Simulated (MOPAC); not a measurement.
## Geometry relaxation of C₂H₅BrSi (part 1 of 4)

C₂H₅BrSi, SMILES C=C([SiH3])Br, computed with PM6-D3, closed shell, dispersion D3, COSMO solvent dmf (MOPAC 23.2.5).

The geometry comes from this level: GFN2-xTB.

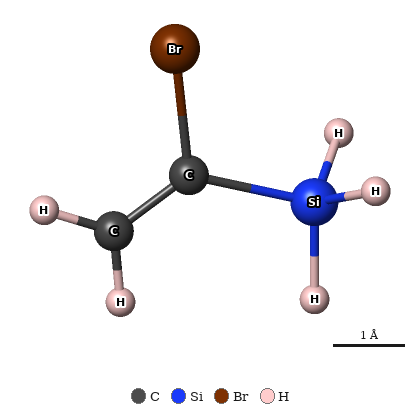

*The starting structure (ball-and-stick view, seen at a tilt).*

Input (mol.mop)
```
PM6-D3 CYCLES=200 BFGS EPS=37.2 GNORM=0.05 CHARGE=0 AUX(PRECISION=6) T=10M THREADS=1
optimise+frequencies of C2H5BrSi
C=C([SiH3])Br
C     -0.490740 +1     1.404810 +1    -0.540410 +1
C     -0.170990 +1     0.123660 +1    -0.569840 +1
Si     0.452290 +1    -0.962600 +1     0.850640 +1
Br    -0.328520 +1    -0.834250 +1    -2.232270 +1
H     -0.839750 +1     1.954810 +1    -1.400170 +1
H     -0.406820 +1     1.953980 +1     0.382960 +1
H      1.766520 +1    -1.469630 +1     0.459800 +1
H     -0.504530 +1    -2.056160 +1     1.010060 +1
H      0.522530 +1    -0.114630 +1     2.039220 +1

PM6-D3 OLDGEO FORCE THERMO EPS=37.2 THREADS=1 AUX(PRECISION=6)
vibrations at the optimised geometry
```

Launch command:
```bash
mopac mol.mop
```

What the program printed
```
MOPAC v23.2.5
PM6-D3 CALCULATION RESULTS

 *  PM6-D3     - CORRECT DISPERSION USING D3 METHOD
 *
 *
 *
 *                 CHARGE ON SYSTEM = 0
 *
 *
 *
 *  EPS=37.2   - USE COSMO IMPLICIT SOLVATION MODEL
 *  BFGS       - USE THE BFGS GEOMETRY OPTIMIZER
 *  THREADS=1  - MULTI-THREADING NOT USED
 *  CYCLES=    - DO A MAXIMUM OF 200 STEPS
 *  GNORM      - EXIT WHEN GRADIENT NORM DROPS BELOW 0.050
 *  AUX        - OUTPUT AUXILIARY INFORMATION
PM6-D3 CYCLES=200 BFGS EPS=37.2 GNORM=0.05 CHARGE=0 AUX(PRECISION=6) T=10M THREADS=1
 optimise+frequencies of C2H5BrSi
 C=C([SiH3])Br
   ATOM   CHEMICAL          X               Y               Z
  NUMBER   SYMBOL      (ANGSTROMS)     (ANGSTROMS)     (ANGSTROMS)

     1       C         -0.49074000  *   1.40481000  *  -0.54041000  *
     2       C         -0.17099000  *   0.12366000  *  -0.56984000  *
     3      Si          0.45229000  *  -0.96260000  *   0.85064000  *
     4      Br         -0.32852000  *  -0.83425000  *  -2.23227000  *
     5       H         -0.83975000  *   1.95481000  *  -1.40017000  *
     6       H         -0.40682000  *   1.95398000  *   0.38296000  *
     7       H          1.76652000  *  -1.46963000  *   0.45980000  *
     8       H         -0.50453000  *  -2.05616000  *   1.01006000  *
     9       H          0.52253000  *  -0.11463000  *   2.03922000  *

          CARTESIAN COORDINATES

    NO.       ATOM           X           Y           Z

     1         C         -0.4907      1.4048     -0.5404
     2         C         -0.1710      0.1237     -0.5698
     3        Si          0.4523     -0.9626      0.8506
     4        Br         -0.3285     -0.8343     -2.2323
     5         H         -0.8398      1.9548     -1.4002
     6         H         -0.4068      1.9540      0.3830
     7         H          1.7665     -1.4696      0.4598
     8         H         -0.5045     -2.0562      1.0101
     9         H          0.5225     -0.1146      2.0392

           Empirical Formula: C2 H5 Si Br  =     9 atoms

      MOLECULAR POINT GROUP   :   Cs

      RHF CALCULATION, NO. OF DOUBLY OCCUPIED LEVELS = 12

          Geometry optimization using BFGS
 CYCLE:     1 TIME:   0.023 TIME LEFT: 10.00M  GRAD.:    35.755 HEAT:  9.126018
 CYCLE:     2 TIME:   0.012 TIME LEFT: 10.00M  GRAD.:    20.802 HEAT:  8.738489
 CYCLE:     3 TIME:   0.008 TIME LEFT: 10.00M  GRAD.:    12.394 HEAT:  8.683146
 CYCLE:     4 TIME:   0.012 TIME LEFT: 10.00M  GRAD.:     4.097 HEAT:  8.662382
 CYCLE:     5 TIME:   0.008 TIME LEFT: 10.00M  GRAD.:     5.812 HEAT:  8.652686
 CYCLE:     6 TIME:   0.016 TIME LEFT: 10.00M  GRAD.:     1.824 HEAT:  8.643947
 CYCLE:     7 TIME:   0.008 TIME LEFT: 10.00M  GRAD.:     1.117 HEAT:  8.641467
 CYCLE:     8 TIME:   0.023 TIME LEFT: 10.00M  GRAD.:     2.096 HEAT:  8.638669
 CYCLE:     9 TIME:   0.031 TIME LEFT: 10.00M  GRAD.:     2.153 HEAT:  8.636043
 CYCLE:    10 TIME:   0.008 TIME LEFT: 10.00M  GRAD.:     1.454 HEAT:  8.635803
 CYCLE:    11 TIME:   0.016 TIME LEFT: 10.00M  GRAD.:     1.387 HEAT:  8.633006
 CYCLE:    12 TIME:   0.016 TIME LEFT: 10.00M  GRAD.:     1.395 HEAT:  8.630404
 CYCLE:    13 TIME:   0.012 TIME LEFT: 10.00M  GRAD.:     1.024 HEAT:  8.628706
 CYCLE:    14 TIME:   0.008 TIME LEFT: 10.00M  GRAD.:     0.635 HEAT:  8.627160
 CYCLE:    15 TIME:   0.012 TIME LEFT: 10.00M  GRAD.:     0.666 HEAT:  8.623933
 CYCLE:    16 TIME:   0.016 TIME LEFT: 10.00M  GRAD.:     1.370 HEAT:  8.622990
 CYCLE:    17 TIME:   0.012 TIME LEFT: 10.00M  GRAD.:     0.554 HEAT:  8.622882
 CYCLE:    18 TIME:   0.016 TIME LEFT: 10.00M  GRAD.:     0.169 HEAT:  8.622660
 CYCLE:    19 TIME:   0.012 TIME LEFT: 10.00M  GRAD.:     0.198 HEAT:  8.622617
 CYCLE:    20 TIME:   0.008 TIME LEFT: 10.00M  GRAD.:     0.165 HEAT:  8.622566
 CYCLE:    21 TIME:   0.012 TIME LEFT:  9.99M  GRAD.:     0.086 HEAT:  8.622560
 CYCLE:    22 TIME:   0.012 TIME LEFT:  9.99M  GRAD.:     0.060 HEAT:  8.622545
 CYCLE:    23 TIME:   0.008 TIME LEFT:  9.99M  GRAD.:     0.072 HEAT:  8.622520
 CYCLE:    24 TIME:   0.008 TIME LEFT:  9.99M  GRAD.:     0.076 HEAT:  8.622489
 CYCLE:    25 TIME:   0.012 TIME LEFT:  9.99M  GRAD.:     0.062 HEAT:  8.622461
 CYCLE:    26 TIME:   0.012 TIME LEFT:  9.99M  GRAD.:     0.060 HEAT:  8.622422
 CYCLE:    27 TIME:   0.008 TIME LEFT:  9.99M  GRAD.:     0.085 HEAT:  8.622370
 CYCLE:    28 TIME:   0.008 TIME LEFT:  9.99M  GRAD.:     0.123 HEAT:  8.622289
 CYCLE:    29 TIME:   0.012 TIME LEFT:  9.99M  GRAD.:     0.163 HEAT:  8.622194
 CYCLE:    30 TIME:   0.012 TIME LEFT:  9.99M  GRAD.:     0.196 HEAT:  8.622057
 CYCLE:    31 TIME:   0.008 TIME LEFT:  9.99M  GRAD.:     0.216 HEAT:  8.621852
 CYCLE:    32 TIME:   0.012 TIME LEFT:  9.99M  GRAD.:     0.218 HEAT:  8.621533
 CYCLE:    33 TIME:   0.008 TIME LEFT:  9.99M  GRAD.:     0.182 HEAT:  8.621141
 CYCLE:    34 TIME:   0.012 TIME LEFT:  9.99M  GRAD.:     0.168 HEAT:  8.620610
 CYCLE:    35 TIME:   0.008 TIME LEFT:  9.99M  GRAD.:     0.166 HEAT:  8.620432
 CYCLE:    36 TIME:   0.012 TIME LEFT:  9.99M  GRAD.:     0.155 HEAT:  8.620419
 CYCLE:    37 TIME:   0.020 TIME LEFT:  9.99M  GRAD.:     0.398 HEAT:  8.620111
 CYCLE:    38 TIME:   0.020 TIME LEFT:  9.99M  GRAD.:     0.402 HEAT:  8.620110
 CYCLE:    39 TIME:   0.012 TIME LEFT:  9.99M  GRAD.:     0.212 HEAT:  8.619670

                    NO POINT LOWER IN ENERGY THAN THE STARTING POINT
                    COULD BE FOUND IN THE LINE MINIMIZATION
 CYCLE:    40 TIME:   0.043 TIME LEFT:  9.99M  GRAD.:     0.156 HEAT:  8.619670
 CYCLE:    41 TIME:   0.035 TIME LEFT:  9.99M  GRAD.:     0.263 HEAT:  8.619650
 CYCLE:    42 TIME:   0.023 TIME LEFT:  9.99M  GRAD.:     0.310 HEAT:  8.619638
 CYCLE:    43 TIME:   0.023 TIME LEFT:  9.99M  GRAD.:     0.307 HEAT:  8.619634
 CYCLE:    44 TIME:   0.027 TIME LEFT:  9.99M  GRAD.:     0.307 HEAT:  8.619634
 CYCLE:    45 TIME:   0.027 TIME LEFT:  9.99M  GRAD.:     0.317 HEAT:  8.619634
 CYCLE:    46 TIME:   0.023 TIME LEFT:  9.99M  GRAD.:     0.320 HEAT:  8.619634
 CYCLE:    47 TIME:   0.020 TIME LEFT:  9.99M  GRAD.:     0.303 HEAT:  8.619632
 CYCLE:    48 TIME:   0.023 TIME LEFT:  9.99M  GRAD.:     0.347 HEAT:  8.619628
 CYCLE:    49 TIME:   0.031 TIME LEFT:  9.99M  GRAD.:     0.349 HEAT:  8.619627
 CYCLE:    50 TIME:   0.020 TIME LEFT:  9.99M  GRAD.:     0.367 HEAT:  8.619627
 CYCLE:    51 TIME:   0.027 TIME LEFT:  9.99M  GRAD.:     0.371 HEAT:  8.619627
 CYCLE:    52 TIME:   0.031 TIME LEFT:  9.99M  GRAD.:     0.363 HEAT:  8.619611
 CYCLE:    53 TIME:   0.020 TIME LEFT:  9.99M  GRAD.:     0.306 HEAT:  8.619602
 CYCLE:    54 TIME:   0.020 TIME LEFT:  9.99M  GRAD.:     0.351 HEAT:  8.619565
 CYCLE:    55 TIME:   0.020 TIME LEFT:  9.98M  GRAD.:     0.339 HEAT:  8.619564
 CYCLE:    56 TIME:   0.023 TIME LEFT:  9.98M  GRAD.:     0.365 HEAT:  8.619554
 CYCLE:    57 TIME:   0.023 TIME LEFT:  9.98M  GRAD.:     0.360 HEAT:  8.619554
 CYCLE:    58 TIME:   0.020 TIME LEFT:  9.98M  GRAD.:     0.373 HEAT:  8.619550

                    NO POINT LOWER IN ENERGY THAN THE STARTING POINT
                    COULD BE FOUND IN THE LINE MINIMIZATION
 CYCLE:    59 TIME:   0.039 TIME LEFT:  9.98M  GRAD.:     0.336 HEAT:  8.619550
 CYCLE:    60 TIME:   0.020 TIME LEFT:  9.98M  GRAD.:     0.416 HEAT:  8.619536
 CYCLE:    61 TIME:   0.016 TIME LEFT:  9.98M  GRAD.:     0.485 HEAT:  8.619533
 CYCLE:    62 TIME:   0.020 TIME LEFT:  9.98M  GRAD.:     0.679 HEAT:  8.619529
 CYCLE:    63 TIME:   0.023 TIME LEFT:  9.98M  GRAD.:     0.679 HEAT:  8.619529
 CYCLE:    64 TIME:   0.020 TIME LEFT:  9.98M  GRAD.:     0.726 HEAT:  8.619529
 CYCLE:    65 TIME:   0.012 TIME LEFT:  9.98M  GRAD.:     0.289 HEAT:  8.619520
 CYCLE:    66 TIME:   0.008 TIME LEFT:  9.98M  GRAD.:     0.366 HEAT:  8.619506
 CYCLE:    67 TIME:   0.020 TIME LEFT:  9.98M  GRAD.:     0.867 HEAT:  8.619383
 CYCLE:    68 TIME:   0.035 TIME LEFT:  9.98M  GRAD.:     0.869 HEAT:  8.619383
 CYCLE:    69 TIME:   0.016 TIME LEFT:  9.98M  GRAD.:     0.783 HEAT:  8.619381
 CYCLE:    70 TIME:   0.016 TIME LEFT:  9.98M  GRAD.:     0.652 HEAT:  8.619371
 CYCLE:    71 TIME:   0.023 TIME LEFT:  9.98M  GRAD.:     0.636 HEAT:  8.619371
 CYCLE:    72 TIME:   0.016 TIME LEFT:  9.98M  GRAD.:     0.508 HEAT:  8.619362
 CYCLE:    73 TIME:   0.027 TIME LEFT:  9.98M  GRAD.:     0.596 HEAT:  8.619362
 CYCLE:    74 TIME:   0.023 TIME LEFT:  9.98M  GRAD.:     0.696 HEAT:  8.619358
 CYCLE:    75 TIME:   0.016 TIME LEFT:  9.98M  GRAD.:     0.520 HEAT:  8.619357
 CYCLE:    76 TIME:   0.031 TIME LEFT:  9.98M  GRAD.:     0.664 HEAT:  8.619351
 CYCLE:    77 TIME:   0.020 TIME LEFT:  9.98M  GRAD.:     0.681 HEAT:  8.619350
 CYCLE:    78 TIME:   0.020 TIME LEFT:  9.98M  GRAD.:     0.660 HEAT:  8.619349
 CYCLE:    79 TIME:   0.020 TIME LEFT:  9.98M  GRAD.:     0.638 HEAT:  8.619347
 CYCLE:    80 TIME:   0.020 TIME LEFT:  9.98M  GRAD.:     0.623 HEAT:  8.619346
 CYCLE:    81 TIME:   0.020 TIME LEFT:  9.98M  GRAD.:     0.621 HEAT:  8.619346
 CYCLE:    82 TIME:   0.023 TIME LEFT:  9.98M  GRAD.:     0.611 HEAT:  8.619346
 CYCLE:    83 TIME:   0.023 TIME LEFT:  9.97M  GRAD.:     0.576 HEAT:  8.619344
 CYCLE:    84 TIME:   0.039 TIME LEFT:  9.97M  GRAD.:     0.614 HEAT:  8.619344
 CYCLE:    85 TIME:   0.035 TIME LEFT:  9.97M  GRAD.:     0.711 HEAT:  8.619341
 CYCLE:    86 TIME:   0.020 TIME LEFT:  9.97M  GRAD.:     0.671 HEAT:  8.619340
 CYCLE:    87 TIME:   0.023 TIME LEFT:  9.97M  GRAD.:     0.665 HEAT:  8.619340
 CYCLE:    88 TIME:   0.020 TIME LEFT:  9.97M  GRAD.:     0.583 HEAT:  8.619305
 CYCLE:    89 TIME:   0.027 TIME LEFT:  9.97M  GRAD.:     0.588 HEAT:  8.619304
 CYCLE:    90 TIME:   0.016 TIME LEFT:  9.97M  GRAD.:     0.567 HEAT:  8.619297
 CYCLE:    91 TIME:   0.008 TIME LEFT:  9.97M  GRAD.:     0.437 HEAT:  8.619234

                    NO POINT LOWER IN ENERGY THAN THE STARTING POINT
                    COULD BE FOUND IN THE LINE MINIMIZATION
 CYCLE:    92 TIME:   0.051 TIME LEFT:  9.97M  GRAD.:     0.437 HEAT:  8.619234
 CYCLE:    93 TIME:   0.020 TIME LEFT:  9.97M  GRAD.:     0.566 HEAT:  8.619160
 CYCLE:    94 TIME:   0.012 TIME LEFT:  9.97M  GRAD.:     0.246 HEAT:  8.619153

                    NO POINT LOWER IN ENERGY THAN THE STARTING POINT
                    COULD BE FOUND IN THE LINE MINIMIZATION
 CYCLE:    95 TIME:   0.047 TIME LEFT:  9.97M  GRAD.:     0.239 HEAT:  8.619153

                    NO POINT LOWER IN ENERGY THAN THE STARTING POINT
                    COULD BE FOUND IN THE LINE MINIMIZATION

                    SINCE COS WAS JUST RESET,THE SEARCH IS BEING ENDED

 -------------------------------------------------------------------------------
 PM6-D3 CYCLES=200 BFGS EPS=37.2 GNORM=0.05 CHARGE=0 AUX(PRECISION=6) T=10M THREADS=1
 optimise+frequencies of C2H5BrSi
 C=C([SiH3])Br

     THE LINE MINIMIZATION FAILED TWICE IN A ROW.   TAKE CARE!
     SCF FIELD WAS ACHIEVED

                              PM6-D3 CALCULATION

          FINAL HEAT OF FORMATION =          8.61915 KCAL/MOL =      36.06254 KJ/MOL
          VAN DER WAALS AREA      =        135.51 SQUARE ANGSTROMS

          DIELECTRIC ENERGY       =         -0.14319 EV
          COSMO AREA              =        135.51 SQUARE ANGSTROMS
          COSMO VOLUME            =        129.11 CUBIC ANGSTROMS

          GRADIENT NORM           =          0.24559          =       0.08186 PER ATOM
          IONIZATION POTENTIAL    =         10.398194 EV
          HOMO LUMO ENERGIES (EV) =        -10.398 -0.287
          NO. OF FILLED LEVELS    =         12
          MOLECULAR WEIGHT        =        137.0510         POINT GROUP:  Cs

          MOLECULAR DIMENSIONS (Angstroms)

            Atom       Atom       Distance
            H     8    H     5     4.73850
            H     9   Br     4     4.12342
            H     7    H     8     2.34362

          SCF CALCULATIONS        =        272

          WALL-CLOCK TIME         =      1.863 SECONDS
          COMPUTATION TIME        =      1.861 SECONDS

   ATOM   CHEMICAL          X               Y               Z
  NUMBER   SYMBOL      (ANGSTROMS)     (ANGSTROMS)     (ANGSTROMS)

     1       C         -0.49254278  *   1.41205348  *  -0.53899026  *
     2       C         -0.16894977  *   0.12521936  *  -0.55525716  *
     3      Si          0.44306290  *  -0.97905871  *   0.82737120  *
     4      Br         -0.31564788  *  -0.87310247  *  -2.22893603  *
     5       H         -0.84310809  *   1.98021531  *  -1.39825005  *
     6       H         -0.43542297  *   2.03114842  *   0.35900491  *
     7       H          1.78647180  *  -1.48793669  *   0.46272509  *
     8       H         -0.51756529  *  -2.09435542  *   0.99867285  *
     9       H          0.52079071  *  -0.17901246  *   2.07205126  *

                             CARTESIAN COORDINATES

   1    C       -0.492542783     1.412053476    -0.538990259
   2    C       -0.168949767     0.125219364    -0.555257163
   3   Si        0.443062902    -0.979058709     0.827371203
   4   Br       -0.315647884    -0.873102465    -2.228936030
   5    H       -0.843108091     1.980215314    -1.398250049
   6    H       -0.435422974     2.031148424     0.359004914
   7    H        1.786471801    -1.487936692     0.462725094
   8    H       -0.517565291    -2.094355424     0.998672853
   9    H        0.520790712    -0.179012463     2.072051264

           Empirical Formula: C2 H5 Si Br  =     9 atoms

      MOLECULAR POINT GROUP   :   Cs

                  EIGENVALUES
 -27.89376 -26.64315 -20.92877 -18.02109 -15.69218 -14.26583 -12.99292 -11.79912
 -11.41273 -11.40630 -10.58865 -10.39819  -0.28684  -0.06442   0.08729   0.99403
   1.02966   1.73557   2.04800   2.39860   4.17009   4.50252   4.54983   5.23574
   5.55614   5.84998 113.81708 113.83577 113.87974 113.88229 114.04324

              NET ATOMIC CHARGES AND DIPOLE CONTRIBUTIONS

  ATOM NO.   TYPE          CHARGE      No. of ELECS.   s-Pop       p-Pop       d-Pop
    1          C          -0.235824        4.2358     1.13030     3.10553
    2          C          -0.212613        4.2126     1.17625     3.03636
    3         Si           0.246770        3.7532     1.21599     1.98126     0.55598
    4         Br          -0.181279        7.1813     1.98788     5.18619     0.00721
    5          H           0.176564        0.8234     0.82344
    6          H           0.183725        0.8163     0.81627
    7          H           0.003676        0.9963     0.99632
    8          H           0.003503        0.9965     0.99650
    9          H           0.015477        0.9845     0.98452
 DIPOLE           X         Y         Z       TOTAL
 POINT-CHG.     0.493     1.269     3.409     3.671
 HYBRID        -0.484     0.482    -1.520     1.667
 SUM            0.008     1.752     1.889     2.576

          ATOMIC ORBITAL ELECTRON POPULATIONS

     Atom    s        px        py        pz      x^2-y^2     xz        z^2       yz        xy
    1  C   1.13030   0.92990   1.02345   1.15217
    2  C   1.17625   1.07785   1.03142   0.92708
    3 Si   1.21599   0.71834   0.65476   0.60816   0.07221   0.04300   0.12784   0.15601   0.15692
    4 Br   1.98788   1.97688   1.78777   1.42154   0.00073   0.00092   0.00246   0.00275   0.00034
    5  H   0.82344
    6  H   0.81627
    7  H   0.99632
    8  H   0.99650
    9  H   0.98452

                              PM6-D3 CALCULATION RESULTS

 *  PM6-D3     - CORRECT DISPERSION USING D3 METHOD
 *  EPS=37.2   - USE COSMO IMPLICIT SOLVATION MODEL
 *  OLDGEO     - PREVIOUS GEOMETRY TO BE USED
 *  FORCE      - FORCE CALCULATION SPECIFIED
 *  THREADS=1  - MULTI-THREADING NOT USED
 *  AUX        - OUTPUT AUXILIARY INFORMATION
 *  THERMO     - THERMODYNAMIC QUANTITIES TO BE CALCULATED
PM6-D3 OLDGEO FORCE THERMO EPS=37.2 THREADS=1 AUX(PRECISION=6)
 vibrations at the optimised geometry
 C=C([SiH3])Br
   ATOM   CHEMICAL          X               Y               Z
  NUMBER   SYMBOL      (ANGSTROMS)     (ANGSTROMS)     (ANGSTROMS)

     1       C         -0.49254278  *   1.41205348  *  -0.53899026  *
     2       C         -0.16894977  *   0.12521936  *  -0.55525716  *
     3      Si          0.44306290  *  -0.97905871  *   0.82737120  *
     4      Br         -0.31564788  *  -0.87310247  *  -2.22893603  *
     5       H         -0.84310809  *   1.98021531  *  -1.39825005  *
     6       H         -0.43542297  *   2.03114842  *   0.35900491  *
     7       H          1.78647180  *  -1.48793669  *   0.46272509  *
     8       H         -0.51756529  *  -2.09435542  *   0.99867285  *
     9       H          0.52079071  *  -0.17901246  *   2.07205126  *

          CARTESIAN COORDINATES

    NO.       ATOM           X           Y           Z

     1         C         -0.4925      1.4121     -0.5390
     2         C         -0.1689      0.1252     -0.5553
     3        Si          0.4431     -0.9791      0.8274
     4        Br         -0.3156     -0.8731     -2.2289
     5         H         -0.8431      1.9802     -1.3983
     6         H         -0.4354      2.0311      0.3590
     7         H          1.7865     -1.4879      0.4627
     8         H         -0.5176     -2.0944      0.9987
     9         H          0.5208     -0.1790      2.0721

           Empirical Formula: C2 H5 Si Br  =     9 atoms

      MOLECULAR POINT GROUP   :   Cs

      RHF CALCULATION, NO. OF DOUBLY OCCUPIED LEVELS = 12

          HEAT OF FORMATION =       8.537186 KCALS/MOLE

          CARTESIAN COORDINATE DERIVATIVES

   NUMBER  ATOM         X            Y            Z

     1       C      0.110127     0.154981    -0.040891
     2       C     -0.082878    -0.203128    -0.010419
     3      Si     -0.614575     0.154277     0.002064
     4      Br     -0.037081    -0.011658     0.019979
     5       H      0.023691    -0.028694     0.018379
     6       H      0.084123    -0.063835     0.013433
     7       H      0.274452    -0.042882     0.145429
     8       H      0.203913    -0.010169    -0.209298
     9       H      0.038227     0.051108     0.061326

 DIPOLE           X         Y         Z       TOTAL
 POINT-CHG.    -1.155     3.486     0.001     3.673
 HYBRID        -0.561    -1.568    -0.002     1.665
 SUM           -1.716     1.918    -0.001     2.574

          GRADIENT NORM =   0.83317

          TIME FOR SCF CALCULATION =    0.01

          TIME FOR DERIVATIVES     =    0.01

          MOLECULAR WEIGHT =  137.05

          ROTATIONAL CONSTANTS IN CM(-1)

          A =    0.19325398   B =    0.06820834   C =    0.05133749

           PRINCIPAL MOMENTS OF INERTIA IN UNITS OF 10**(-40)*GRAM-CM**2

          A =      144.8495   B =      410.4007   C =      545.2692

          ORIENTATION OF MOLECULE IN FORCE CALCULATION

    NO.       ATOM         X         Y         Z
```
